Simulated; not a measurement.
**BaCS3 (built on the sites of a database entry of BaCO3): a soft mode frozen in**

Aim: this structure of BaCS3 (built on the sites of a database entry of BaCO3) is to be tested for unstable modes, and one is followed downhill.

Main program and level: unnamed code; DFT PBEsol, scalar-relativistic, plane waves, PAW.

The structure was built from a prototype and need not be the compound's stable phase.

## 1. Starting point

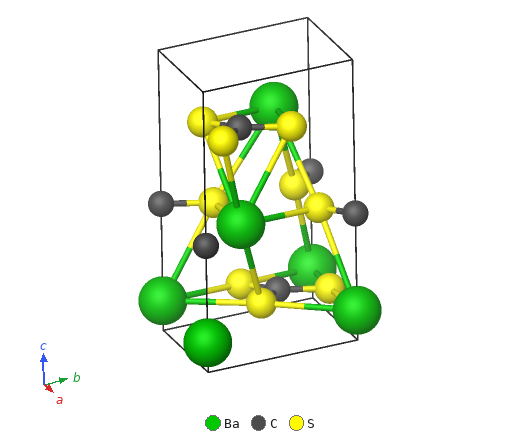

Start, viewed slightly off an axis; barium green, carbon dark grey, sulfur yellow. This picture shows the conventional cell, with its axes. Bonds to atoms that aren't drawn are left out. Some periodic images of atoms are drawn too.

Structure file:

```cif
data_structure
_symmetry_space_group_name_H-M 'R3m:H'
_symmetry_Int_Tables_number 160
_cell_length_a 6.4782
_cell_length_b 6.4782
_cell_length_c 9.1413
_cell_angle_alpha 90.000
_cell_angle_beta 90.000
_cell_angle_gamma 120.000
_cell_volume 332.24
loop_
_atom_site_label
_atom_site_type_symbol
_atom_site_symmetry_multiplicity
_atom_site_Wyckoff_symbol
_atom_site_fract_x
_atom_site_fract_y
_atom_site_fract_z
_atom_site_occupancy
Ba1 Ba 3 a 0.33333 0.66667 0.77238 1
C1 C 3 a 0.33333 0.66667 0.11806 1
S1 S 9 b 0.02836 0.51418 0.11030 1
```

## 2. The dispersion

The cell comes from relaxations at this level that are not shown. Stability and thermal properties need the whole zone. Linear response on a 2×2×2 q mesh gives force constants as far as a supercell of that size would, and the tensors from the zone-centre run are typed in so that the long-range dipole term is interpolated apart.

The input, input.yaml:

```yaml
crystal:
  lattice:
    - [3.2391003176, 1.8700954403, 3.0470884048]
    - [-3.2391003176, 1.8700954403, 3.0470884048]
    - [0.0, -3.7401908806, 3.0470884048]
  atoms:
    - { symbol: Ba, position: [0.1057154144, 0.1057154144, 0.1057154144] }
    - { symbol: C, position: [0.4513926755, 0.4513926755, 0.4513926755] }
    - { symbol: S, position: [0.1386536028, 0.5961196436, 0.5961196436] }
    - { symbol: S, position: [0.5961196436, 0.1386536028, 0.5961196436] }
    - { symbol: S, position: [0.5961196436, 0.5961196436, 0.1386536028] }
kpoints:
  mp_grid: { grid: [6, 6, 6] }
hamiltonian:
  xc: pbesol
scf:
  occupations: { method: fixed }
output:
  eigenvalues: true
phonons:
  method: dfpt
  qmesh: [2, 2, 2]
  temperatures: { t_max: 1000, t_step: 50 }
  qpath:
    path:
      - [[0.0, 0.0, 0.0], [0.5, 0.5, 0.5], [0.58222208, 0.41777792, 0.5]]
      - [[0.5, -0.41777792, 0.41777792], [0.5, 0.0, 0.0], [0.0, 0.0, 0.0], [0.45888896, -0.45888896, 0.0]]
      - [[0.54111104, 0.0, 0.45888896], [0.5, 0.0, 0.5], [0.0, 0.0, 0.0]]
    npoints: 10
  non_analytic_term:
    high_frequency_dielectric_tensor: [[7.0137, 0.0, 0.0], [0.0, 7.0137, 0.0], [0.0, 0.0, 4.5434]]
    born_effective_charges:
      - { species: Ba, tensor: [[3.0521, 0.0, 0.0], [0.0, 3.0521, 0.0], [0.0, 0.0, 2.6794]] }
      - { species: C, tensor: [[2.8407, 0.0, 0.0], [0.0, 2.8407, 0.0], [0.0, 0.0, -0.963]] }
      - { species: S, tensor: [[-2.3214, -0.6186, 0.1614], [-0.6186, -1.6071, 0.0932], [0.2456, 0.1418, -0.5721]] }
      - { species: S, tensor: [[-2.3214, 0.6186, -0.1614], [0.6186, -1.6071, 0.0932], [-0.2456, 0.1418, -0.5721]] }
      - { species: S, tensor: [[-1.25, 0.0, 0.0], [0.0, -2.6786, -0.1863], [0.0, -0.2836, -0.5721]] }
    source: "zone-centre run at this cell"
```

The run is started by

```sh
$ dft run input.yaml --threads 8 --pin off --max-ram 14336MiB --backend cpu --events-out ev --progress --plain --runs-dir out
```

Numbers of over 12 decimals in the logs are rounded to 6 here.

The log of the run:

```text
Warning: phonons: the dynamical matrix that this run interpolates holds no multipole term above the dipole-dipole one, and a site of this crystal is no centre of inversion, so its interpolated transverse optical and acoustic branches and sound speeds can stay off near Gamma, and the density of states and the thermodynamics with them. What a run solves at a wave vector of phonons.qpoints, Gamma apart, where the deck admits one, is free of this, and under fd what a larger phonons.supercell samples
Engine: dft, aarch64-unknown-linux-gnu
Pseudopotentials: kind: paw
Pseudopotential: Ba, paw, valence charge 10, recommended cutoff 420 eV (normal), Ba.paw
Pseudopotential: C, paw, valence charge 4, recommended cutoff 420 eV (normal), C.paw
Pseudopotential: S, paw, valence charge 6, recommended cutoff 420 eV (normal), S.paw
Functional definition: PBEsol
  exchange = pbesol_x
  correlation = pbesol_c
Crystal: 5 atoms, lattice volume = 110.745 Å³
Basis set: ecut = 420 eV, 2165 PW (Γ), exchange–correlation on 72×72×72 points (8 copies of the dense FFT grid, shifted against one another)
Bands: 21, of which v1, the nominal top of the filled ones, is band 16 counted from 1 (15 counted from 0)
Symmetry: 6 space group operations
k-points: 32 of 216 (time reversal used)
Non-local potential: Ba, projectors of the file, l = 0: 3, l = 1: 2, l = 2: 2, l = 3: 2
Non-local potential: C, projectors of the file, l = 0: 2, l = 1: 2, l = 2: 1
Non-local potential: S, projectors of the file, l = 0: 2, l = 1: 2, l = 2: 2
PAW form: soft (Blöchl's): semilocal exchange-correlation on the pseudo side does not see the compensation charge
PAW frozen core: Ba, regenerated for the run's functional, and the local potential with it (the file was generated under x = pbe(κ = 0.804, μ = 0.219515), c = pbe(β = 0.066725))
PAW frozen core: C, regenerated for the run's functional, and the local potential with it (the file was generated under x = pbe(κ = 0.804, μ = 0.219515), c = pbe(β = 0.066725))
PAW frozen core: S, regenerated for the run's functional, and the local potential with it (the file was generated under x = pbe(κ = 0.804, μ = 0.219515), c = pbe(β = 0.066725))
PAW one-centre angular grid: Ba, 194 points (default); XC on 64 Gauss nodes
PAW one-centre angular grid: C, 110 points (default); XC on 64 Gauss nodes
PAW one-centre angular grid: S, 110 points (default); XC on 64 Gauss nodes
Initial density: superposition of atomic densities (neutral atoms: chi_scale 0, normalization atom), corrected by the library's trained network
Initial wavefunctions: pseudopotential atomic-orbital guess
Functional: x = pbesol(κ = 0.804, μ = 0.123457), c = pbesol(β = 0.046)
SCF iter   1: F=—  HF=-8767.755930 eV  |F-HF|=—  |Δ(HF+E_count)|=         —  Δρ=5.03e-3  dr2=3.91e-2  ethr=1.77e-3  ⟨swp⟩=4.8  Hψ=3172  notcnv=0  defer=88
preconditioner: auto → Resta (q_TF=auto, 2.218 Å⁻¹)  ε∞=4.1  [insulator: Δε(μ)=0.709 eV  Ē_g=11.006 eV  n_scr=20 (ndim 8)  ℏωp=19.3 eV  f_vac=0.000  ε∞_Penn≈4.1]
SCF iter   2: F=—  HF=-8767.745693 eV  |F-HF|=—  |Δ(HF+E_count)|=   1.02e-2  Δρ=2.19e-3  dr2=8.23e-3  ethr=1.22e-4  ⟨swp⟩=2.5  Hψ=1260  notcnv=0  defer=95
SCF iter   3: F=—  HF=-8767.744741 eV  |F-HF|=—  |Δ(HF+E_count)|=   9.52e-4  Δρ=8.98e-4  dr2=1.16e-3  ethr=2.57e-5  ⟨swp⟩=2.6  Hψ=1012  notcnv=0  defer=95
SCF iter   4: F=—  HF=-8767.744731 eV  |F-HF|=—  |Δ(HF+E_count)|=   9.92e-6  Δρ=2.82e-4  dr2=6.43e-5  ethr=3.61e-6  ⟨swp⟩=2.3  Hψ=1173  notcnv=0  defer=95
SCF iter   5: F=—  HF=-8767.744771 eV  |F-HF|=—  |Δ(HF+E_count)|=   3.96e-5  Δρ=6.18e-5  dr2=8.33e-6  ethr=2.01e-7  ⟨swp⟩=2.7  Hψ=1222  notcnv=0  defer=95
SCF iter   6: F=—  HF=-8767.744771 eV  |F-HF|=—  |Δ(HF+E_count)|=   1.44e-7  Δρ=1.24e-5  dr2=1.90e-7  ethr=2.60e-8  ⟨swp⟩=2.0  Hψ=920  notcnv=0  defer=37
SCF iter   7: F=—  HF=-8767.744773 eV  |F-HF|=—  |Δ(HF+E_count)|=   2.13e-6  Δρ=2.85e-6  dr2=1.17e-8  ethr=5.93e-10  ⟨swp⟩=2.0  Hψ=1061  notcnv=0  defer=34
SCF iter   8: F=—  HF=-8767.744773 eV  |F-HF|=—  |Δ(HF+E_count)|=   1.86e-9  Δρ=5.14e-7  dr2=3.43e-10  ethr=3.66e-11  ⟨swp⟩=2.1  Hψ=1037  notcnv=0  defer=34
SCF iter   9: F=—  HF=-8767.744773 eV  |F-HF|=—  |Δ(HF+E_count)|=  3.04e-10  Δρ=1.03e-7  dr2=1.38e-11  ethr=1.07e-12  ⟨swp⟩=2.4  Hψ=1154  notcnv=0  defer=34
SCF iter  10: F=-8767.744773 eV  HF=-8767.744773 eV  |F-HF|=5.46e-12  |Δ(HF+E_count)|=  1.27e-11  Δρ=1.64e-8  dr2=4.43e-13  ethr=1.00e-12  ⟨swp⟩=11.6  Hψ=4950  notcnv=0
SCF 1 converged in 10 iterations: F = -8767.744773 eV  dr2 = 4.43e-13
  greatest PAW one-centre occupation: 0.954 electrons in one spin orbital (limit 2), on the Ba atom at site 0 (counted from 0), in its partial waves of l = 0
NSCF: frozen V_eff on 32 k-points
NSCF: frozen V_eff on 112 k-points
DFPT response loops at q = (0, 0, 0) (fractional): preconditioner auto → Resta (q_TF=auto, 2.218 Å⁻¹)  ε∞=9.3 (no band partly filled); β = 1.00, the filter's whole step (`scf.mixing.beta` (0.50) is not read by the response loops at its default; to damp them type it under 1.00, their step now; it binds the ground state too); Broyden in place of MSR1
NSCF: frozen V_eff on 224 k-points
DFPT response loops at q = (0, 0, -0.5) (fractional): mixed as the last ones told, above
NSCF: frozen V_eff on 224 k-points
DFPT response loops at q = (0, -0.5, -0.5) (fractional): mixed as the last ones told, above
NSCF: frozen V_eff on 224 k-points
DFPT response loops at q = (-0.5, -0.5, -0.5) (fractional): mixed as the last ones told, above
SCF converged after 10 iterations
Free energy (F): -8767.744773 eV
Harris-Foulkes:  -8767.744773 eV  (|F-HF|=5.46e-12)
Internal energy: -8767.744773 eV  (E = F + TS)
E sigma→0 (E₀):  -8767.744773 eV
Fermi energy:    6.738064 eV
--- Per-component energies (eV) ---
  E_band       = -61.735709
  E_kinetic    = 577.976262
  E_local      = -795.970502  (includes V_loc(G=0)·N_el)
  E_nonlocal   = 171.375471
  E_hartree    = 250.027559
  E_xc         = -502.968505
  E_vxc        = -457.004404  (∫ρ·V_xc dr)
  E_paw        = -6987.925586  (= ΣΔE_a)
  E_vpaw       = -58.167665  (= ΣTr[D̂ρ^β])
  E_aug_tail   = 0.000009  (compensation charges beyond the density's cutoff)
  E_ewald      = -1480.617862
  E_core_change = 0.358382  (= ΣΔE_core)
  E_smearing   = -0.000000  (= −TS)
  E_closure    = 0.000000  (closes the sum)
  Σ components = -8767.744773   (vs F -8767.744773, Δ=0.00e0)
--- Band table (eV; the first three rows and the last of 32) ---
  k-point 0: bands = [... 12 lower, 4.3965, 5.7166, 5.7166, 5.9799, 8.1980, 9.1461, 9.1461, 9.2093, ... 1 higher]
  k-point 1: bands = [... 12 lower, 4.4656, 5.4588, 5.5089, 5.8011, 8.2092, 9.3047, 9.5209, 9.5866, ... 1 higher]
  k-point 2: bands = [... 12 lower, 4.3327, 5.2011, 5.2073, 5.4512, 8.3919, 9.7316, 10.3059, 10.5838, ... 1 higher]
  k-point 31: bands = [... 12 lower, 4.8288, 6.2056, 6.2056, 6.7381, 7.4291, 9.3914, 10.9079, 10.9079, ... 1 higher]
--- Phonons (Γ-DFPT): 6 representative perturbations + reference (Σ response iterations 18) ---
  ASR residual: 1.946e-5 → 0.000e0 eV/Å²; symmetrization residual: 1.301e-6 eV/Å²
  ASR residual per site (eV/Å²): 4.04e-6 3.29e-6 1.89e-5 1.89e-5 1.95e-5
  Γ frequencies (cm⁻¹): 0.00 0.00 0.00 54.47 107.61 107.61 123.20 123.20 129.47 300.90 300.90 489.26 524.55 906.23 906.23
--- Phonons (arbitrary-q DFPT): 4 irreducible q on the 2×2×2 mesh ---
  q = [0.0000, 0.0000, 0.0000] (star 1, of the zone-centre solve; hermiticity 8.57e-8, symmetrization 6.47e-10): -0.00 -0.00 -0.00 54.47 107.61 107.61 123.20 123.20 129.47 300.90 300.90 489.26 524.55 906.23 906.23
  q = [0.0000, 0.0000, -0.5000] (star 3, 12 solved perturbations in 948 linear systems a pass and spin channel, the states on 112 of 216 k-point pairs; hermiticity 6.76e-8, symmetrization 2.37e-14): 41.12 41.41 77.31 91.62 105.10 111.83 128.26 141.08 156.56 295.25 311.81 486.15 518.52 891.90 934.21
  q = [0.0000, -0.5000, -0.5000] (star 3, 9 solved perturbations in 876 linear systems a pass and spin channel, the states on 112 of 216 k-point pairs; hermiticity 5.25e-8, symmetrization 2.33e-12): 35.17 47.30 67.27 83.11 111.84 112.84 117.08 151.37 152.48 291.39 316.40 489.39 517.42 921.54 923.24
  q = [-0.5000, -0.5000, -0.5000] (star 1, 6 solved perturbations in 380 linear systems a pass and spin channel, the states on 112 of 216 k-point pairs; hermiticity 4.84e-8, symmetrization 5.61e-9): -54.93 -54.93 49.01 80.04 80.04 110.19 129.42 129.42 151.96 301.28 301.28 498.43 522.62 942.65 942.65
  sum rule: each row above includes the acoustic sum rule's correction from the zone centre's row sums; it moved no ω² by more than (0.42 cm⁻¹)²
  mesh force constants: q→R imaginary residual 0.00e0; ASR residual 1.946e-5 → 0.000e0 eV/Å²; symmetrization residual 4.263e-14 eV/Å²
  interpolated dispersion: 74 rows × 15 modes
  density of states and harmonic sums: on the 14×14×14 q-mesh, interpolated from the force constants of a 2×2×2 supercell (with the dipole–dipole term of supplied tensors)
  largest difference from the sums on the solved wave vectors: F 1.20e-1 eV, S 1.57e-4 and C_V 3.74e-5 eV/K
  zero-point energy: 0.267076 eV/cell   skipped modes (ω ≤ 0): 70, of them read as no rigid motion or as one in doubt: 67 (1.895e-1 modes/cell left out, lowest -54.93 cm⁻¹)   left out of the sums: 1.27e-2 of the cell's modes: C_V's classical limit lies that fraction below 3 k_B per atom; for a crystal, a wire or a layer, F and S can be off by more, and a phonons.interpolated_qmesh denser along its periods is the remedy for the sampling
```

It took 2.3 min on 8 threads of Arm Neoverse N1, shared host; peak memory 1.1 GiB; 17 min of CPU time.

The column dr2 measures how far the density is from self-consistency, as an energy; F and HF (Harris–Foulkes) agree once it is small.

Numbers from this step:

| Quantity | Value |
| --- | --- |
| gap on the k-mesh | 0.6910 eV |
| volume per atom | 22.15 Å³ |
| sum-rule residual before enforcement | 1.95e-5 eV/Å² |
| lowest frequency on the path | -54.93 cm⁻¹ |
| point group | 3m |
| highest frequency on the path or at a solved wavevector | 942.6 cm⁻¹ |
| highest optical mode at the zone centre (no LO-TO term) | 906.2 cm⁻¹ |
| lowest optical zone-centre mode | 54.47 cm⁻¹ |
| lowest mode on the q mesh (acoustic modes at Γ apart) | -54.93 cm⁻¹ |

Frequencies (cm⁻¹) solved at each irreducible wavevector; negative means imaginary. Frequencies by wavevector, by row:

| q in reciprocal lattice units | star | mode 1 | mode 2 | mode 3 | mode 4 | mode 13 | mode 14 | mode 15 |
| --- | --- | --- | --- | --- | --- | --- | --- | --- |
| 0 0 0 | 1 | 0 | 0 | 0 | 54.5 | 524.5 | 906.2 | 906.2 |
| 0 0 -0.5 | 3 | 41.1 | 41.4 | 77.3 | 91.6 | 518.5 | 891.9 | 934.2 |
| 0 -0.5 -0.5 | 3 | 35.2 | 47.3 | 67.3 | 83.1 | 517.4 | 921.5 | 923.2 |
| -0.5 -0.5 -0.5 | 1 | -54.9 | -54.9 | 49 | 80 | 522.6 | 942.6 | 942.6 |

Interpolated from a 2×2×2 q mesh, with the LO-TO term (at Γ the limit along the path; where Γ stands inside the path, tables give the limit on arrival). The phonon branches at the labelled points (cm⁻¹):

| point | branch 1 | branch 2 | branch 3 | branch 4 | branch 12 | branch 13 | branch 14 | branch 15 |
| --- | --- | --- | --- | --- | --- | --- | --- | --- |
| Γ | 0 | 0 | 0 | 108 | 492 | 528 | 906 | 906 |
| T | -55 | -55 | 49 | 80 | 498 | 523 | 943 | 943 |
| H2 | -51 | -40 | 49 | 80 | 497 | 522 | 939 | 940 |
| jump to H0 | -51 | -40 | 49 | 80 | 497 | 522 | 939 | 940 |
| L | 41 | 41 | 77 | 92 | 486 | 518 | 892 | 934 |
| Γ | 0 | 0 | 0 | 64 | 490 | 525 | 906 | 934 |
| S0 | 36 | 48 | 69 | 83 | 489 | 517 | 920 | 924 |
| jump to S2 | 36 | 48 | 69 | 83 | 489 | 517 | 920 | 924 |
| F | 35 | 47 | 67 | 83 | 489 | 517 | 922 | 923 |
| Γ | 0 | 0 | 0 | 77 | 490 | 526 | 906 | 924 |

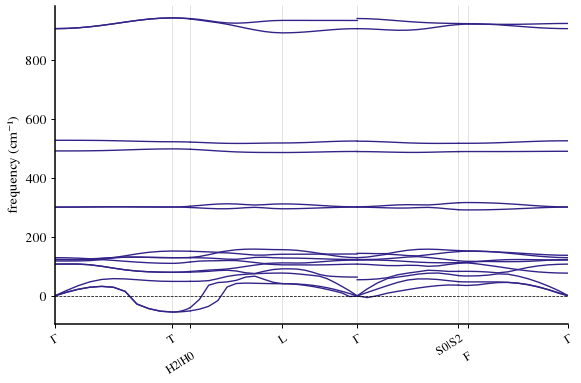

Phonon branches along the path.

Symmetry leaves 4 wavevectors to solve. The lowest mode among them, the acoustic zeros apart, lies at q = (-0.5, -0.5, -0.5) and is imaginary, 54.9i cm⁻¹, so the energy falls along it.

## 3. The mode frozen in, largest atomic shift 0 Å

The mode followed lies at q = (-0.5, -0.5, -0.5) with frequency 54.9i cm⁻¹ and is 2-fold degenerate, the softest among the wavevectors solved. At small amplitude the distorted cell has space group no. 9 by a symmetry search on the positions. The undistorted cell that holds it gives the zero of energy on the same k mesh.

System of this step: BaCS3 (built on the sites of a database entry of BaCO3). The structure is trigonal, space group R3m (No. 160). Conventional cell: a = 6.478 Å, b = 6.478 Å, c = 9.141 Å, α = 90.00°, β = 90.00°, γ = 120.00°. Nearest to Ba lie 4 C at 3.16 to 3.74 Å and 12 S at 3.24 to 3.63 Å. Nearest to C lie 6 S at 1.71 to 3.60 Å and 4 Ba at 3.16 to 3.74 Å. Nearest to S lie 2 C at 1.71 to 3.60 Å and 4 Ba at 3.24 to 3.63 Å. Farther neighbours and most contacts between anions are not listed.

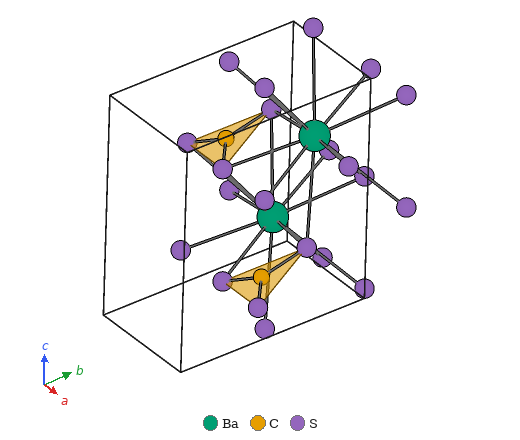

The cell of this step (barium teal, carbon orange, sulfur purple). Some periodic images of atoms are drawn too.

The input, input.yaml:

```yaml
crystal:
  lattice:
    - [6.4782006351, 0.0, 0.0]
    - [3.2391003176, 5.6102863208, 0.0]
    - [0.0, 3.7401908806, 6.0941768097]
  atoms:
    - { symbol: Ba, position: [0.0528577072, 0.8942845856, 0.1585731216] }
    - { symbol: Ba, position: [0.5528577072, 0.8942845856, 0.6585731216] }
    - { symbol: C, position: [0.2256963377, 0.5486073245, 0.6770890132] }
    - { symbol: C, position: [0.7256963377, 0.5486073245, 0.1770890132] }
    - { symbol: S, position: [0.0693268014, 0.4038803564, 0.665446445] }
    - { symbol: S, position: [0.5693268014, 0.4038803564, 0.165446445] }
    - { symbol: S, position: [0.5267928422, 0.4038803564, 0.665446445] }
    - { symbol: S, position: [0.0267928422, 0.4038803564, 0.165446445] }
    - { symbol: S, position: [0.0693268014, 0.8613463972, 0.665446445] }
    - { symbol: S, position: [0.5693268014, 0.8613463972, 0.165446445] }
kpoints:
  mp_grid: { grid: [6, 6, 6] }
hamiltonian:
  xc: pbesol
scf:
  occupations: { method: gaussian, width: 0.02 }
output:
  forces: true
  stress: true
  eigenvalues: true
```

The log of the run:

```text
[...]
Crystal: 10 atoms, lattice volume = 221.490 Å³
Basis set: ecut = 420 eV, 4323 PW (Γ), exchange–correlation on 90×90×96 points (8 copies of the dense FFT grid, shifted against one another)
Bands: 42, of which v1, the nominal top of the filled ones, is band 32 counted from 1 (31 counted from 0)
Symmetry: 12 space group operations
[...]
k-point 0: bands = [... 28 lower, 5.9798, 6.2054, 6.2054, 6.7379, 7.4291, 8.1979, 9.1461, 9.1461, ... 4 higher]
  k-point 1: bands = [... 28 lower, 5.9978, 5.9978, 6.0242, 6.6793, 7.5332, 7.9728, 9.2388, 9.3085, ... 4 higher]
  k-point 2: bands = [... 28 lower, 5.5905, 5.5905, 6.1494, 6.5259, 7.6503, 7.6807, 9.2910, 9.3903, ... 4 higher]
  k-point 31: bands = [... 28 lower, 5.1671, 5.1671, 5.7194, 5.7194, 8.3911, 8.3911, 10.8554, 10.8554, ... 4 higher]
[key lines of the parts left out:]
SCF converged after 7 iterations
Free energy (F): -17535.489845 eV
Fermi energy:    7.083520 eV
P = ⅓ Tr σ = -0.0020 GPa (-0.020 kbar)
```

Wall time 6.2 s (8 threads); peak memory 0.85 GiB.

Numbers from this step:

| Item | Value |
| --- | --- |
| pressure | -0.001967 GPa |
| gap on the k-mesh | 0.6912 eV |
| energy from the undistorted cell | 0 meV/atom |

At this level the gap is 0.69 eV on the k-mesh of the self-consistent run, which can miss the band edges.

## 4. The mode frozen in, largest atomic shift 0.32 Å

The atoms are moved along the unstable eigenvector, the largest shift by 0.32 Å, with the cell fixed.

The input, input.yaml:

```yaml
crystal:
  lattice:
    - [6.4782006351, 0.0, 0.0]
    - [3.2391003176, 5.6102863208, 0.0]
    - [0.0, 3.7401908806, 6.0941768097]
  atoms:
    - { symbol: Ba, position: [0.0318092463, 0.9153330465, 0.1585731216] }
    - { symbol: Ba, position: [0.5739061681, 0.8732361247, 0.6585731216] }
    - { symbol: C, position: [0.2577469431, 0.5165567192, 0.6770890132] }
    - { symbol: C, position: [0.6936457324, 0.5806579299, 0.1770890132] }
    - { symbol: S, position: [0.0985247198, 0.374682438, 0.665446445] }
    - { symbol: S, position: [0.5401288829, 0.4330782748, 0.165446445] }
    - { symbol: S, position: [0.5730877811, 0.3461698849, 0.7053745308] }
    - { symbol: S, position: [-0.0195020967, 0.4615908279, 0.1255183592] }
    - { symbol: S, position: [0.0871091871, 0.8549795441, 0.6255183592] }
    - { symbol: S, position: [0.5515444156, 0.8677132503, 0.2053745308] }
kpoints:
  mp_grid: { grid: [6, 6, 6] }
hamiltonian:
  xc: pbesol
scf:
  occupations: { method: gaussian, width: 0.02 }
output:
  forces: true
  stress: true
  eigenvalues: true
```

The log of the run:

```text
[...]
Crystal: 10 atoms, lattice volume = 221.490 Å³
Basis set: ecut = 420 eV, 4323 PW (Γ), exchange–correlation on 90×90×96 points (8 copies of the dense FFT grid, shifted against one another)
Bands: 42, of which v1, the nominal top of the filled ones, is band 32 counted from 1 (31 counted from 0)
Symmetry: 2 space group operations
[...]
k-points: 68 of 216 (time reversal used)
[...]
k-point 0: bands = [... 28 lower, 5.8520, 5.8859, 6.0568, 6.4751, 7.5371, 8.2722, 9.0754, 9.3161, ... 5 higher]
  k-point 1: bands = [... 28 lower, 5.7766, 5.7863, 6.0390, 6.4471, 7.6235, 8.0667, 9.1378, 9.2640, ... 5 higher]
  k-point 2: bands = [... 28 lower, 5.5450, 5.5621, 6.1055, 6.3635, 7.7347, 7.7947, 9.2197, 9.2940, ... 5 higher]
  k-point 67: bands = [... 28 lower, 5.1755, 5.2439, 5.2451, 6.0567, 7.9560, 8.5364, 9.9890, 10.0507, ... 5 higher]
[key lines of the parts left out:]
SCF converged after 8 iterations
Free energy (F): -17535.530308 eV
Fermi energy:    7.006119 eV
P = ⅓ Tr σ = -0.3664 GPa (-3.664 kbar)
```

The job ended after 13 s (8 threads; peak memory 0.95 GiB; 1.7 min of CPU time).

This step gave:

```yaml
pressure: -0.3664 GPa
gap_on_the_k_mesh: 1.062 eV
energy_from_the_undistorted_cell: -4.046 meV/atom
```

The energy, extrapolated to zero smearing, is -4.05 meV/atom against the undistorted cell.

The run ends at a pressure of -0.37 GPa, with forces up to 0.42 eV/Å.

(Part 1 of 2 ends here.)

[Logs are printed without paths, hosts, clocks, repeated set-up lines and the standing remarks that a program may print on its own settings, such as how far it seeks lower states.]

[Hosts, paths, dates, database ids (printed as entryN), source tags and the programs' standing remarks are cut or masked in the printed files.]
